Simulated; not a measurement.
# SiSe2 monolayer (2H) under uniaxial strain along the armchair direction, normal to a, with the width clamped

Aim: how do the optical modes of SiSe2 monolayer (2H) shift and split under this strain?

Calculated with an electronic-structure code; DFT PBE, scalar-relativistic, plane waves, PAW; PAW set soft_1.

### Step 1. Starting point

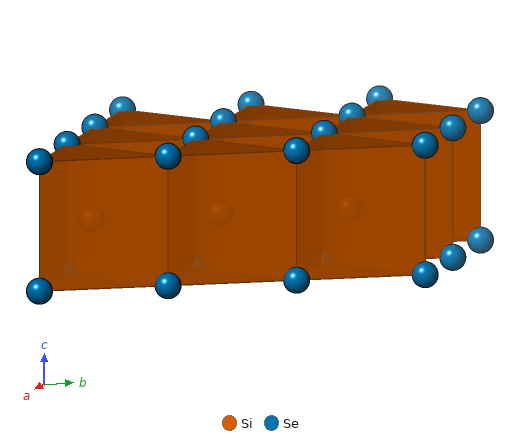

The cell as given, slightly off an axis (silicon orange, selenium blue). 3×3×1 cells are drawn. Some periodic images of atoms are drawn too.

The cell holds 3 atoms: 1 Si and 2 Se. Cell: a = 3.450 Å, b = 3.450 Å, c = 30.460 Å, α = 90.0°, β = 90.0°, γ = 120.0°. Vacuum lies along c. The height across the vacuum is the one that the program set for its solve, not the one typed.

### Step 2. A rough relaxation first

A rough relaxation comes first, because large forces or stress need no tight tolerances yet. The program lengthens the typed cell of 20.0 Å along the normal to 30.5 Å, as its cut-off of the electrostatics needs, and moves no atom.

The input, input.yaml:

```yaml
crystal:
  lattice:
    - [3.45, 0.0, 0.0]
    - [-1.725, 2.98779, 0.0]
    - [0.0, 0.0, 20.0]
  atoms:
    - { symbol: Si, position: [0.333333, 0.666667, 0.5] }
    - { symbol: Se, position: [0.666667, 0.333333, 0.58325] }
    - { symbol: Se, position: [0.666667, 0.333333, 0.41675] }
  periodic: [true, true, false]
kpoints:
  mp_grid: { grid: [6, 6, 1] }
hamiltonian:
  xc: pbe
  pseudopotentials: { kind: paw, paw: { folder: soft_1 } }
scf:
  occupations: { method: gaussian, width: 0.1 }
output:
  forces: true
  stress: true
  eigenvalues: true
relax:
  adjacent_minimum: "off"
  f_tol: 0.05
  max_steps: 80
  cell: { stress_2d_tol: 0.02 }
```

Command:

```console
$ dft run input.yaml --threads 4 --pin off --max-ram 16384MiB --backend cpu --events-out ev --progress --plain --runs-dir out
```

Numbers of over 12 decimals in the logs are rounded to 6 here.

Output:

```text
[...]
F+E_penalty+E_count = -11573.77078099 eV   max|allowed force component| = 8.073e-5 eV/Å   (the final SCF, on the basis selected at the relaxed cell)
  cell:  # Å, volume = 312.7937 Å³
    - [3.443489, 0, 0.0]
    - [-1.721745, 2.982149, 0.0]
    - [0.0, 0.0, 30.46]
  atoms:
    - { symbol: Si, position: [0.333333, 0.666667, 0.328299] }
    - { symbol: Se, position: [0.666667, 0.333333, 0.380410] }
    - { symbol: Se, position: [0.666667, 0.333333, 0.276189] }
[key lines of the parts left out:]
SCF converged after 6 iterations
Free energy (F): -11573.770781 eV
Fermi energy:    -5.167100 eV
P = ½ c Tr σ = 0.0018 N/m
```

Wall time 10 s (4 threads of Arm Neoverse V1, shared host); peak memory 0.56 GiB.

Relaxation path:

| step | energy less that of the first step (eV) | largest force component (eV/Å) | volume (Å³) |
| --- | --- | --- | --- |
| 1 | 0.0000 | 1.0818 | 313.98 |
| 2 | 0.1773 | 2.1629 | 323.62 |
| 3 | -0.0878 | 0.2206 | 315.43 |
| 4 | -0.0918 | 0.0389 | 314.06 |
| 5 | -0.0922 | 0.0063 | 313.17 |
| 6 | -0.0922 | 0.0001 | 312.79 |
| 7* | -0.0922 | 0.0001 | 312.79 |

Relaxation steps marked * repeat the geometry before them on a plane-wave basis chosen anew for their cell, so energy and pressure can jump there. Relaxation step 2 was tried and not accepted.

The run keeps the 12 symmetry operations that it works with, so distortions that break them were not tested.

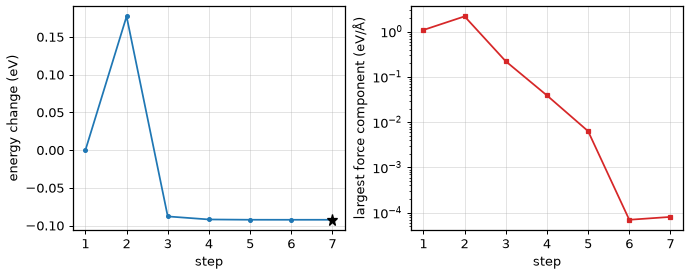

Energy and largest force along the relaxation. Stars mark steps on a basis chosen anew.

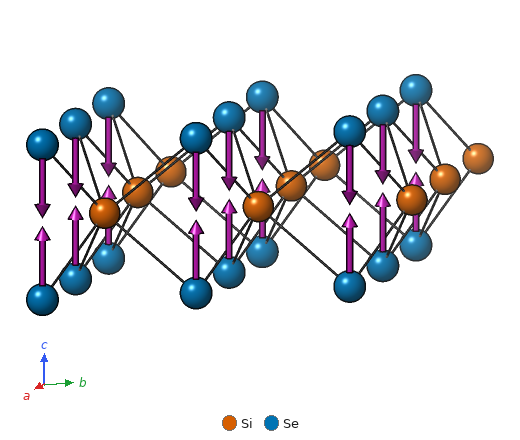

Displacements in the relaxation, exaggerated, measured against the changing cell; the longest in the cell stands for 0.08 Å. 3×3×1 cells are drawn.

| cell as run | before | after | change |
| --- | --- | --- | --- |
| a (Å) | 3.450 | 3.443 | -0.2 % |
| b (Å) | 3.450 | 3.443 | -0.2 % |

The atoms that moved most (Å, along periodic axes as changes of fractional coordinates times the final cell, across vacuum about the mean position):

| atom | dx | dy | dz | length |
| --- | --- | --- | --- | --- |
| Se3 | 0.000 | 0.000 | 0.078 | 0.078 |
| Se2 | 0.000 | 0.000 | -0.078 | 0.078 |

The relaxed structure:

```xyz
3
Lattice="3.4435 0.0000 0.0000 -1.7217 2.9821 0.0000 0.0000 0.0000 30.4600" Properties=species:S:1:pos:R:3
Si    0.0000    1.9881   10.0000
Se    1.7217    0.9940   11.5873
Se    1.7217    0.9940    8.4127
```

Numbers from this step:

```yaml
gap_on_the_k_mesh: 0 eV
area_per_atom: 3.423 Å²
```

The relaxation ends with a largest force component of 8.1e-5 eV/Å.

### Step 3. Relaxation

The cell and atoms are relaxed, since residual forces and stress would shift the frequencies.

The input, input.yaml:

```yaml
crystal:
  lattice:
    - [3.4434891696, 0.0, 0.0]
    - [-1.7217445848, 2.9821490985, 0.0]
    - [0.0, 0.0, 30.46]
  atoms:
    - { symbol: Si, position: [0.3333333333, 0.6666666667, 0.3282994091] }
    - { symbol: Se, position: [0.6666666667, 0.3333333333, 0.3804096425] }
    - { symbol: Se, position: [0.6666666667, 0.3333333333, 0.2761891757] }
  periodic: [true, true, false]
kpoints:
  mp_grid: { grid: [15, 15, 1] }
hamiltonian:
  xc: pbe
  pseudopotentials: { kind: paw, paw: { folder: soft_1 } }
scf:
  occupations: { method: gaussian, width: 0.1 }
output:
  forces: true
  stress: true
  eigenvalues: true
  write_density: true
  write_potential: true
  elf: true
  volumetric_format: npy
relax:
  adjacent_minimum: "off"
  f_tol: 0.005
  max_steps: 80
  cell: { stress_2d_tol: 0.02 }
```

Output:

```text
[...]
Crystal: 3 atoms, lattice volume = 312.794 Å³
Basis set: ecut = 420 eV, 6065 PW (Γ), exchange–correlation on 48×48×432 points (8 copies of the dense FFT grid, shifted against one another)
Bands: 22, of which v1, the nominal top of the filled ones, is band 18 counted from 1 (17 counted from 0)
Symmetry: 12 space group operations
[...]
k-points: 27 of 225 (time reversal used)
[...]
SCF iter   7: F=-11573.769770 eV  HF=-11573.769769 eV  |F-HF|=1.59e-7  |Δ(HF+E_count)|=   6.40e-7  Δρ=4.61e-6  dr2=9.56e-8  ethr=2.78e-10  ⟨swp⟩=17.8  Hψ=6732  notcnv=0
SCF 1 converged in 7 iterations: F = -11573.769770 eV  dr2 = 9.56e-8
[...]
relax step   1: F+E_penalty+E_count = -11573.76976953 eV  Δ(F+E_penalty+E_count) = +0.000e0 eV  max|allowed force component| = 7.395e-2 eV/Å  Δτ_max = 0.0000 Å  P = -0.210 N/m  Ω = 312.794 Å³  fix = [c, alpha, beta]  reactions: c +0.000 N/m  (7 SCF iters, dr2 threshold 1.00e-7 eV, accepted)
Crystal: 3 atoms, lattice volume = 309.944 Å³
Basis set: ecut = 420 eV, 6041 PW (Γ), exchange–correlation on 48×48×432 points (8 copies of the dense FFT grid, shifted against one another)
[...]
SCF iter   5: F=-11573.768007 eV  HF=-11573.768007 eV  |F-HF|=6.03e-8  |Δ(HF+E_count)|=   4.52e-7  Δρ=2.91e-6  dr2=2.27e-8  ethr=8.33e-10  ⟨swp⟩=18.6  Hψ=6400  notcnv=0
SCF 2 converged in 5 iterations: F = -11573.768007 eV  dr2 = 2.27e-8
  Residual-converged pass: ⟨swp⟩=1.1  Hψ=705  notcnv=0  max |occ|·‖R‖ = 7.0e-9 eV (tolerance 1.0e-8 eV)  dr2=2.27e-8  dr2_onsite=1.39e-8  max |Δocc| = 4.8e-12
[...]
relax step   2: F+E_penalty+E_count = -11573.76800728 eV  Δ(F+E_penalty+E_count) = +1.762e-3 eV  max|allowed force component| = 1.667e-1 eV/Å  Δτ_max = 0.0194 Å  P = +0.158 N/m  Ω = 309.944 Å³  energy of the carried Pulay correction = +3.617e-5 eV  fix = [c, alpha, beta]  (5 SCF iters, dr2 threshold 3.00e-7 eV, rejected (line search))
Crystal: 3 atoms, lattice volume = 311.620 Å³
[...]
SCF iter   8: F=-11573.770497 eV  HF=-11573.770497 eV  |F-HF|=5.46e-11  |Δ(HF+E_count)|=  7.44e-10  Δρ=2.87e-8  dr2=2.10e-12  ethr=1.00e-12  ⟨swp⟩=12.4  Hψ=4752  notcnv=0
SCF 3 converged in 8 iterations: F = -11573.770497 eV  dr2 = 2.10e-12
relax step   3: F+E_penalty+E_count = -11573.77049668 eV  Δ(F+E_penalty+E_count) = -7.272e-4 eV  max|allowed force component| = 1.195e-2 eV/Å  Δτ_max = 0.0067 Å  P = -0.043 N/m  Ω = 311.620 Å³  energy of the carried Pulay correction = +1.485e-5 eV  fix = [c, alpha, beta]  reactions: c -0.000 N/m  (8 SCF iters, accepted)
[...]
relax step   4: F+E_penalty+E_count = -11573.77051712 eV  Δ(F+E_penalty+E_count) = -2.044e-5 eV  max|allowed force component| = 9.215e-5 eV/Å  Δτ_max = 0.0007 Å  P = +0.001 N/m  Ω = 311.411 Å³  energy of the carried Pulay correction = +1.750e-5 eV  fix = [c, alpha, beta]  reactions: c +0.000 N/m  (4 SCF iters, dr2 threshold 8.92e-9 eV, accepted)
[...]
SCF iter   6: F=-11573.770500 eV  HF=-11573.770500 eV  |F-HF|=6.37e-11  |Δ(HF+E_count)|=  5.46e-12  Δρ=9.73e-9  dr2=2.11e-13  ethr=1.00e-12  ⟨swp⟩=7.1  Hψ=2745  notcnv=0
SCF 5 converged in 6 iterations: F = -11573.770500 eV  dr2 = 2.11e-13
relax step   5: F+E_penalty+E_count = -11573.77049971 eV  Δ(F+E_penalty+E_count) = +1.741e-5 eV  max|allowed force component| = 1.129e-4 eV/Å  Δτ_max = 0.0000 Å  P = +0.001 N/m  Ω = 311.411 Å³  fix = [c, alpha, beta]  reactions: c +0.000 N/m  stress off target by 1.29e-3 N/m on what of the cell is left free  SCF on the basis re-selected at this cell (its energy is not comparable with the rows above)  (6 SCF iters)
[...]
SCF converged after 6 iterations
Free energy (F): -11573.770500 eV
[...]
Internal energy: -11573.763601 eV  (E = F + TS)
E sigma→0 (E₀):  -11573.767050 eV
Entropy (-TS):   -0.006899 eV (-2.300 meV/atom)
Fermi energy:    -5.218407 eV
[...]
--- Forces (eV/Å), atoms counted from 1 ---
  atom   1  Si     0.00000000    -0.00000000     0.00000000
  atom   2  Se    -0.00000000     0.00000000     0.00011289
  atom   3  Se     0.00000000     0.00000000    -0.00011289
  max |Σ_I F_I| component: 1.85e-17 eV/Å
--- 2D stress c σ (N/m, compression-positive) ---
        0.001293      -0.000000       0.000000
        0.000000       0.001293       0.000000
        0.000000       0.000000       0.000000
  P = ½ c Tr σ = 0.0013 N/m
--- Band table (eV; the first three rows and the last of 27) ---
  k-point 0: bands = [... 14 lower, -6.1862, -6.1862, -4.8013, -4.8013, -4.0610, -1.7269, -1.7269, -1.1108]
  k-point 1: bands = [... 14 lower, -6.8095, -6.3163, -5.2269, -4.8799, -3.6563, -1.8711 (-1.8711°), -1.5624, -0.8478]
  k-point 2: bands = [... 14 lower, -7.6544, -6.6385, -6.1269, -5.0889, -3.3640, -2.0104, -1.1714, -0.4239]
  k-point 26: bands = [... 14 lower, -10.0885, -9.3627, -8.6978, -5.7183, -4.5541, -3.2332, 0.0607, 1.0179]
  ° read free of the cell's end (the report's vacuum.weakly_bound_levels)
--- Relaxed structure (4 steps of the walk, 3 accepted, 1 SCFs on fresh bases) ---
[...]
cell:  # Å, volume = 311.4114 Å³
    - [3.435872, -8.456435971432956e-19, 0]
    - [-1.717936, 2.975553, 0]
    - [0, 0, 30.46]
  atoms:
    - { symbol: Si, position: [0.333333, 0.666667, 0.3282994091] }
    - { symbol: Se, position: [0.666667, 0.333333, 0.380604] }
    - { symbol: Se, position: [0.666667, 0.333333, 0.275995] }
```

It took 27 s on 4 threads; peak memory 0.65 GiB; 1.8 min of CPU time.

Step by step:

| step | energy less that of the first step (eV) | largest force component (eV/Å) | volume (Å³) |
| --- | --- | --- | --- |
| 1 | 0.0000 | 0.0740 | 312.79 |
| 2 | 0.0018 | 0.1667 | 309.94 |
| 3 | -0.0007 | 0.0119 | 311.62 |
| 4 | -0.0007 | 0.0001 | 311.41 |
| 5* | -0.0007 | 0.0001 | 311.41 |

Relaxation steps marked * repeat the geometry before them on a plane-wave basis chosen anew for their cell, so energy and pressure can jump there. Relaxation step 2 was tried and not accepted.

The run keeps the 12 symmetry operations that it works with, so distortions that break them were not tested.

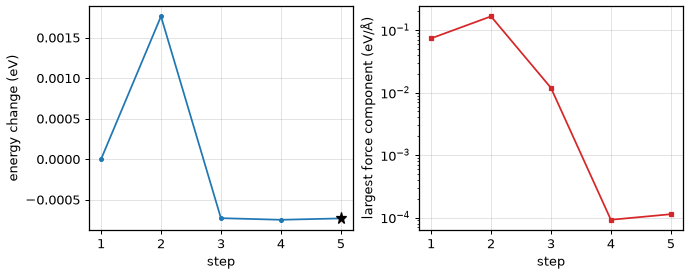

Energy and largest force along the relaxation. Stars mark steps on a basis chosen anew.

| cell as run | before | after | change |
| --- | --- | --- | --- |
| a (Å) | 3.443 | 3.436 | -0.2 % |
| b (Å) | 3.443 | 3.436 | -0.2 % |

Final coordinates:

```cif
data_structure
_symmetry_space_group_name_H-M 'P 1'
_symmetry_Int_Tables_number 1
_cell_length_a 3.4359
_cell_length_b 3.4359
_cell_length_c 30.4600
_cell_angle_alpha 90.000
_cell_angle_beta 90.000
_cell_angle_gamma 120.000
_cell_volume 311.41
loop_
_atom_site_label
_atom_site_type_symbol
_atom_site_fract_x
_atom_site_fract_y
_atom_site_fract_z
_atom_site_occupancy
Si1 Si 0.33333 0.66667 0.32830 1
Se2 Se 0.66667 0.33333 0.38060 1
Se3 Se 0.66667 0.33333 0.27599 1
```

This step gave:

| Quantity | Value |
| --- | --- |
| area per atom | 3.408 Å² |

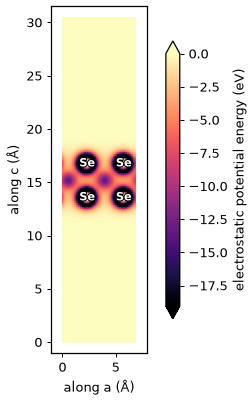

Electrostatic potential energy in the ac plane at fractional y = 0.333, with atoms of Se within 0.2 Å of it. With pseudopotentials it is smooth inside the atoms' cores, unlike the true potential.

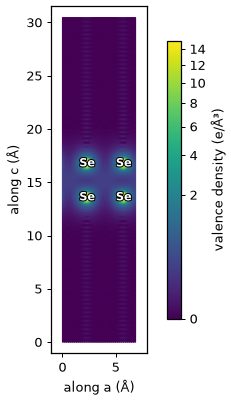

Valence density in the ac plane at fractional y = 0.333, with atoms of Se within 0.2 Å of it. It is the smooth field of the valence electrons, not physical close to the nuclei. The colour scale is stretched toward low values.

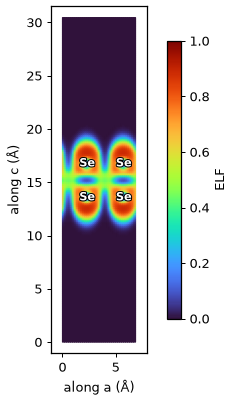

ELF in the ac plane at fractional y = 0.333, with atoms of Se within 0.2 Å of it. It is the smooth field of the valence electrons, not physical close to the nuclei.

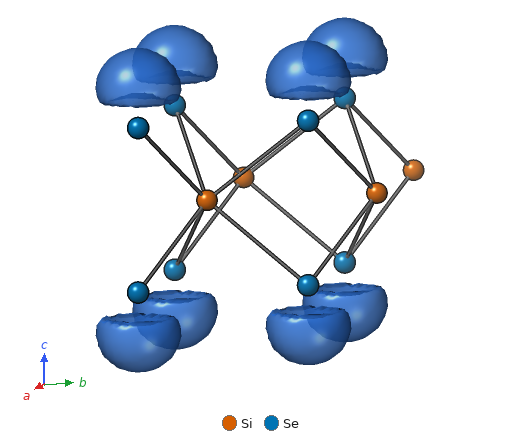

Surface of ELF = 0.81. 2×2×1 cells are drawn.

The relaxation ends with a largest force component of 1.1e-4 eV/Å.

### Step 4. Tight relaxation

Phonons need small forces and stress, so the relaxation is finished with tight tolerances on 15×15×1 k points.

The input, input.yaml:

```yaml
crystal:
  lattice:
    - [3.4358722892, 0.0, 0.0]
    - [-1.7179361446, 2.9755526866, 0.0]
    - [0.0, 0.0, 30.46]
  atoms:
    - { symbol: Si, position: [0.3333333333, 0.6666666667, 0.3282994091] }
    - { symbol: Se, position: [0.6666666667, 0.3333333333, 0.3806042055] }
    - { symbol: Se, position: [0.6666666667, 0.3333333333, 0.2759946127] }
  periodic: [true, true, false]
kpoints:
  mp_grid: { grid: [15, 15, 1] }
hamiltonian:
  xc: pbe
  pseudopotentials: { kind: paw, paw: { folder: soft_1 } }
scf:
  occupations: { method: methfessel_paxton, width: 0.2 }
output:
  forces: true
  stress: true
  eigenvalues: true
relax:
  adjacent_minimum: "off"
  f_tol: 0.001
  max_steps: 60
  cell: { stress_2d_tol: 0.002 }
```

Output:

```text
[...]
Crystal: 3 atoms, lattice volume = 311.411 Å³
Basis set: ecut = 420 eV, 6065 PW (Γ), exchange–correlation on 48×48×432 points (8 copies of the dense FFT grid, shifted against one another)
Bands: 22, of which v1, the nominal top of the filled ones, is band 18 counted from 1 (17 counted from 0)
Symmetry: 12 space group operations
[...]
° read free of the cell's end (the report's vacuum.weakly_bound_levels)
--- Relaxed structure (3 steps of the walk, 2 accepted, 1 SCFs on fresh bases) ---
[...]
cell:  # Å, volume = 311.4189 Å³
    - [3.435914, 0.0, 0.0]
    - [-1.717957, 2.975589, 0.0]
    - [0.0, 0.0, 30.46]
  atoms:
    - { symbol: Si, position: [0.333333, 0.666667, 0.328299] }
    - { symbol: Se, position: [0.666667, 0.333333, 0.380602] }
    - { symbol: Se, position: [0.666667, 0.333333, 0.275997] }
[key lines of the parts left out:]
SCF converged after 9 iterations
Free energy (F): -11573.767658 eV
Fermi energy:    -5.212870 eV
P = ½ c Tr σ = -0.0001 N/m
```

The job ended after 21 s (4 threads; peak memory 0.65 GiB; 81 s of CPU time).

Little changed from the start: no atom moved by 0.005 Å and no cell edge by 0.1 %.

The largest force component left is 0.0065 meV/Å, within the tolerances set.

### Step 5. Modes at rest

The force constants come from the linear response of the density to a displacement.

The modes at rest are the reference of the series.

input.yaml, the sections that differ from step 4:

```yaml
crystal:
  lattice:
    - [3.4359137026, 0.0, 0.0]
    - [-1.7179568513, 2.9755885516, 0.0]
    - [0.0, 0.0, 30.46]
  atoms:
    - { symbol: Si, position: [0.3333333333, 0.6666666667, 0.3282994091] }
    - { symbol: Se, position: [0.6666666667, 0.3333333333, 0.3806015592] }
    - { symbol: Se, position: [0.6666666667, 0.3333333333, 0.275997259] }
  periodic: [true, true, false]
output:
  eigenvalues: true
phonons:
  method: dfpt
# kpoints, hamiltonian, scf: as in step 4
# relax: removed
```

Output:

```text
Warning: crystal.symmetry: narrowed to the stabiliser of the run's FFT grids — unitary ops 12 → 6. A phonons.method: dfpt run fills in the rows of the dynamical matrix that it does not solve by its symmetry operations, which is exact only for operations that map its FFT grids onto themselves: filled in by any other, the frequencies could depend on the order in which like atoms are typed, or, by more than the grids' own error, on where the crystal sits among the grids' points. Excluded: 6 operations. The run can therefore solve more perturbations, solve them on more k-points, or both, and cost more. [rest of the remark cut]
[...]
Crystal: 3 atoms, lattice volume = 311.419 Å³
Basis set: ecut = 420 eV, 6065 PW (Γ), exchange–correlation on 48×48×432 points (8 copies of the dense FFT grid, shifted against one another)
Bands: 22, of which v1, the nominal top of the filled ones, is band 18 counted from 1 (17 counted from 0)
Symmetry: 12 space group operations
k-points: 64 of 225 (irreducible under 2 space group operations, time reversal used)
[...]
SCF iter  10: F=-11573.767658 eV  HF=-11573.767658 eV  |F-HF|=7.82e-11  |Δ(HF+E_count)|=  6.58e-10  S|Δr|=    0.00e0  Δρ=1.57e-8  dr2=7.83e-13  ethr=1.00e-12  ⟨swp⟩=15.8  Hψ=11073  notcnv=0
SCF 1 converged in 10 iterations: F = -11573.767658 eV  dr2 = 7.83e-13
[...]
DFPT response loops at Γ: preconditioner auto → none (partly filled bands, converged f_vac=0.765); β = 0.50; Broyden in place of MSR1
SCF converged after 10 iterations
[...]
Free energy (F): -11573.767658 eV
[...]
Internal energy: -11573.765128 eV  (E = F + TS)
E sigma→0 (E₀):  -11573.767026 eV
Entropy (-TS):   -0.002530 eV (-0.843 meV/atom)
Fermi energy:    -5.212870 eV
[...]
--- Band table (eV; the first three rows and the last of 64) ---
  k-point 0: bands = [... 14 lower, -6.1868, -6.1868, -4.8014, -4.8014, -4.0614, -1.7275, -1.7275, -1.1110]
  k-point 1: bands = [... 14 lower, -6.8100, -6.3169, -5.2270, -4.8800, -3.6566, -1.8717 (-1.8717°), -1.5630, -0.8479]
  k-point 2: bands = [... 14 lower, -7.6541, -6.6390, -6.1270, -5.0890, -3.3642, -2.0107, -1.1719, -0.4240]
  k-point 63: bands = [... 14 lower, -9.8546, -9.5841, -7.4891, -6.1083, -4.3019, -2.3372, -0.5268, -0.0214]
  ° read free of the cell's end (the report's vacuum.weakly_bound_levels)
--- Phonons (Γ-DFPT): 6 representative perturbations + reference, on 64 of 225 k-points (Σ response iterations 23) ---
  ASR residual: 1.576e-5 → 0.000e0 eV/Å²; symmetrization residual: 6.315e-6 eV/Å²
  The last average, over the group as it would stand without the narrowing to the FFT grids, took up to 7.695e-7 eV/Å² of the zone centre's force constants
  ASR residual per site (eV/Å²): 1.58e-5 3.35e-6 1.97e-6
  Γ frequencies (cm⁻¹): -106.71 -106.71 0.00 0.00 0.00 202.08 202.08 215.96 355.86
  non-analytic LO–TO correction: not included (Born effective charges unavailable; polar crystals: no LO–TO splitting at Γ)
```

Elapsed: 80 s, on 4 threads; peak memory 1.7 GiB.

Numbers from this step:

| Property | Result |
| --- | --- |
| sum-rule residual before enforcement | 1.58e-5 eV/Å² |
| point group | -6m2 |
| highest optical mode at the zone centre (no LO-TO term) | 355.9 cm⁻¹ |
| lowest optical zone-centre mode | -106.7 cm⁻¹ |

Patterns of degenerate modes are one choice out of their space. The modes at Γ (shares of kinetic energy by element, %) (negative means imaginary):

| mode | frequency (cm⁻¹) | symmetry | Si % | Se % |
| --- | --- | --- | --- | --- |
| 1 | -106.7 | E'' | 0 | 100 |
| 2 | -106.7 | E'' | 0 | 100 |
| 3 | 0.0 | acoustic | 15 | 85 |
| 4 | 0.0 | acoustic | 15 | 85 |
| 5 | 0.0 | acoustic | 15 | 85 |
| 6 | 202.1 | E' | 85 | 15 |
| 7 | 202.1 | E' | 85 | 15 |
| 8 | 216.0 | A1' | 0 | 100 |
| 9 | 355.9 | A2'' | 85 | 15 |

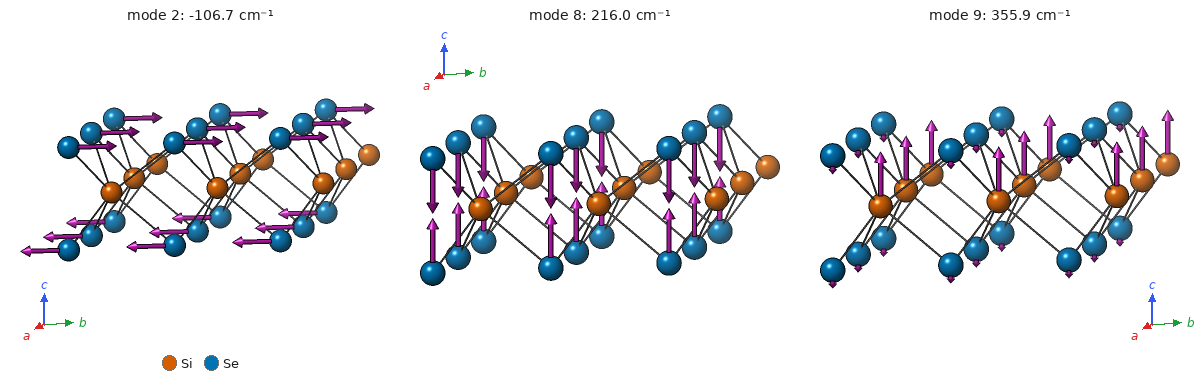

Displacement patterns of modes 2, 8 and 9 at Γ; arrows are exaggerated. 3×3×1 cells are drawn.

Before it was imposed, the acoustic sum rule was missed by 1.6e-5 eV/Å². Small misses are needed for a sound result but don't prove that mesh and cutoff are converged. The lowest optical mode is imaginary, 106.7i cm⁻¹, so the energy falls along it.

(Part 1 of 2 ends here.)

[Logs are printed without paths, hosts, clocks, repeated set-up lines and the standing remarks that a program may print on its own settings, such as how far it seeks lower states.]

[Hosts, paths, dates, database ids (printed as entryN), source tags and the programs' standing remarks are cut or masked in the printed files.]
